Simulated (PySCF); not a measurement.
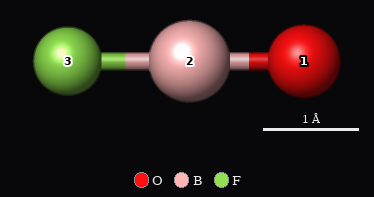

Figure 1. The structure as given in the input (ball-and-stick view, seen on its broad side; atoms are numbered from 1 in the order of the input). Bond lengths as drawn: B–F 1.28 Å and B–O 1.21 Å.

**Geometry relaxation, with input and output: BOF**

The run: geometry relaxation of BOF. Method and program: PBE0/def2-TZVP, RKS (PySCF 2.14.0).

The geometry comes from this level: PBE0-D4/def2-TZVP symmetrised. Figures and captions count atoms from 1; the log counts them from 0 in places.

### The input (input.py)
```python
# O=BF
import numpy
from pyscf import gto, dft, symm
from pyscf.hessian import thermo
from pyscf.geomopt.geometric_solver import kernel as optimise

mol = gto.M(
    atom=[
    ('O', (0.000000, 0.000000, -1.231327)),
    ('B', (0.000000, 0.000000, -0.025405)),
    ('F', (0.000000, 0.000000, 1.256732)),
],
    max_memory=1860,
    verbose=3,
    basis='def2-tzvp',
)

myscf = dft.RKS(mol)
myscf.xc = 'pbe0'
myscf.grids.level = 4
myscf.conv_tol = 1e-10
converged, mol_eq = optimise(myscf, maxsteps=80)
print('converged:', converged)
print(mol_eq.tostring())

myscf.reset(mol_eq)
mol = mol_eq
myscf.kernel()
e_tot = myscf.e_tot
print('Final energy', e_tot)
hess = myscf.Hessian().kernel()
modes = thermo.harmonic_analysis(mol, hess)
print('frequencies (1/cm)', numpy.round(modes['freq_wavenumber'], 1))
symm.geom.TOLERANCE = 1e-3  # for the symmetry number
th = thermo.thermo(myscf, modes['freq_au'], 298.15, 101325)
thermo.dump_thermo(mol, th)
```

Hardware: 1 thread of Intel Xeon (Granite Rapids), 16 GiB of memory available, shared host.

Launched with:
```bash
OMP_NUM_THREADS=1 python input.py
```

### Log
```
#|     Arguments passed to driver run_optimizer():      |#
customengine              <pyscf.geomopt.geometric_solver.PySCFEngine object>
maxiter                   80
----------------------------------------------------------
Custom engine selected.
Bonds will be generated from interatomic distances less than 1.20 times sum of covalent radii
9 internal coordinates being used (instead of 9 Cartesians)
Internal coordinate system (atoms numbered from 1):
Distance 1-2
Distance 2-3
LinearAngleX 1-2-3
LinearAngleY 1-2-3
Translation-X 1-3
Translation-Y 1-3
Translation-Z 1-3
Rotation-A 1-3
Rotation-B 1-3
Rotation-C 1-3
<class 'geometric.internal.Distance'> : 2
<class 'geometric.internal.LinearAngle'> : 2
<class 'geometric.internal.TranslationX'> : 1
<class 'geometric.internal.TranslationY'> : 1
<class 'geometric.internal.TranslationZ'> : 1
<class 'geometric.internal.RotationA'> : 1
<class 'geometric.internal.RotationB'> : 1
<class 'geometric.internal.RotationC'> : 1
> ===== Optimization Info: ====
> Job type: Energy minimization
> Maximum number of optimization cycles: 80
> Initial / maximum trust radius (Angstrom): 0.100 / 0.300
> Convergence Criteria:
> Will converge when all 5 criteria are reached:
>  |Delta-E| < 1.00e-06
>  RMS-Grad  < 3.00e-04
>  Max-Grad  < 4.50e-04
>  RMS-Disp  < 1.20e-03
>  Max-Disp  < 1.80e-03
> === End Optimization Info ===

Geometry optimization cycle 1
Cartesian coordinates (Angstrom)
 Atom        New coordinates             dX        dY        dZ
   O   0.000000   0.000000  -1.231327    0.000000  0.000000  0.000000
   B   0.000000   0.000000  -0.025405    0.000000  0.000000  0.000000
   F   0.000000   0.000000   1.256732    0.000000  0.000000  0.000000

WARN: Mole.unit (angstrom) is changed to Bohr

converged SCF energy = -199.879255274635
--------------- RKS_Scanner gradients ---------------
         x                y                z
0 O     0.0000000000    -0.0000000000     0.0001271367
1 B    -0.0000000000    -0.0000000000    -0.0000974705
2 F     0.0000000000     0.0000000000    -0.0000289068
----------------------------------------------
cycle 1: E = -199.879255275  dE = -199.879  norm(grad) = 0.000162788
Step    0 : Gradient = 9.399e-05/1.271e-04 (rms/max) Energy = -199.8792552746
Hessian Eigenvalues: 5.00000e-02 5.00000e-02 5.00000e-02 ... 2.50000e-01 7.24086e-01 1.01903e+00

Geometry optimization cycle 2
Cartesian coordinates (Angstrom)
 Atom        New coordinates             dX        dY        dZ
   O  -0.000000   0.000000  -1.231386   -0.000000  0.000000 -0.000059
   B  -0.000000   0.000000  -0.025398   -0.000000  0.000000  0.000007
   F  -0.000000  -0.000000   1.256760   -0.000000 -0.000000  0.000028
converged SCF energy = -199.879255283782
--------------- RKS_Scanner gradients ---------------
         x                y                z
0 O     0.0000000000     0.0000000000     0.0000122667
1 B    -0.0000000000     0.0000000000    -0.0000103596
2 F     0.0000000000     0.0000000000    -0.0000011414
----------------------------------------------
cycle 2: E = -199.879255284  dE = -9.14702e-09  norm(grad) = 1.60964e-05
Step    1 : Displace = 3.712e-05/5.103e-05 (rms/max) Trust = 1.000e-01 (=) Grad = 9.293e-06/1.227e-05 (rms/max) E (change) = -199.8792552838 (-9.147e-09) Quality = 1.077
Hessian Eigenvalues: 5.00000e-02 5.00000e-02 5.00000e-02 ... 2.50000e-01 7.24086e-01 1.01903e+00
Converged! =D

converged: True
O          -0.00000000        0.00000000       -1.23138607
B          -0.00000000        0.00000000       -0.02539818
F          -0.00000000       -0.00000000        1.25676013
converged SCF energy = -199.879255283789
Final energy -199.87925528378895
frequencies (1/cm) [ 514.5  514.5 1033.1 2150.2]
temperature 298.1500 [K]
pressure 101325.00 [Pa]
Rotational constants [GHz] inf 9.36907 9.36907
Symmetry number 1
Zero-point energy (ZPE) 0.00960 [Eh]   25195.700 [J/mol]
                           tot       elec      trans        rot        vib
Entropy [J/mol/K]       224.333      0.000    156.443     62.333      5.557
Cv [J/mol/K]             32.437      0.000     12.472      8.314     11.651
Cp [J/mol/K]             40.752      0.000     20.786      8.314     11.651
Internal energy [J/mol]                      3718.434   2478.956  26403.101
Internal energy [Eh]   -199.86684  -199.87926
Enthalpy [J/mol]                             6197.391   2478.956  26403.101
Enthalpy [Eh]          -199.86589
Gibbs free energy [J/mol]                  -40446.126 -16105.516  24746.328
Gibbs free energy [Eh] -199.89137
```

### Trajectory as extended XYZ (Å, eV, eV/Å), 2 frames, from step=0 to step=1
```
3
Properties=species:S:1:pos:R:3:forces:R:3 step=0 energy=-5438.99162
O     0.0000    0.0000   -1.2313    0.0000   0.0000  -0.0065
B     0.0000    0.0000   -0.0254    0.0000   0.0000   0.0050
F     0.0000    0.0000    1.2567    0.0000   0.0000   0.0015
3
Properties=species:S:1:pos:R:3:forces:R:3 step=1 energy=-5438.99162
O     0.0000    0.0000   -1.2314    0.0000   0.0000  -0.0006
B     0.0000    0.0000   -0.0254    0.0000   0.0000   0.0005
F     0.0000    0.0000    1.2568    0.0000   0.0000   0.0001
```

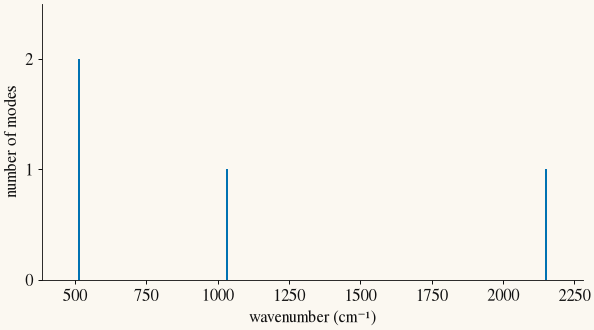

Figure 2. Harmonic vibrational wavenumbers from the force constants; neighbouring modes closer than 7 cm⁻¹ are counted in one stick. 4 modes from 515 to 2150 cm⁻¹, none imaginary.

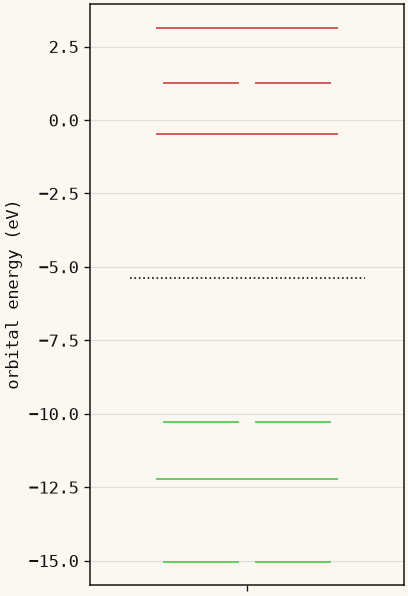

Figure 3. Orbital energies near the frontier; the dotted line parts filled from empty levels, and levels within 0.02 eV of each other stand side by side. Highest filled −10.29 eV, lowest empty −0.48 eV, 9.81 eV apart.

### Key numbers

| quantity | value |
| --- | --- |
| outcome | converged |
| total energy | −199.879255 hartree |
| basis functions | 93 |
| HOMO | −10.29 eV |
| LUMO | −0.48 eV |
| zero-point energy | 0.009597 hartree |
| dipole moment | 2.15 D |
| wavenumbers, lowest and highest | 515 and 2150 cm⁻¹ |
| wall time | 70 s |
| peak memory | 1.3 GiB |
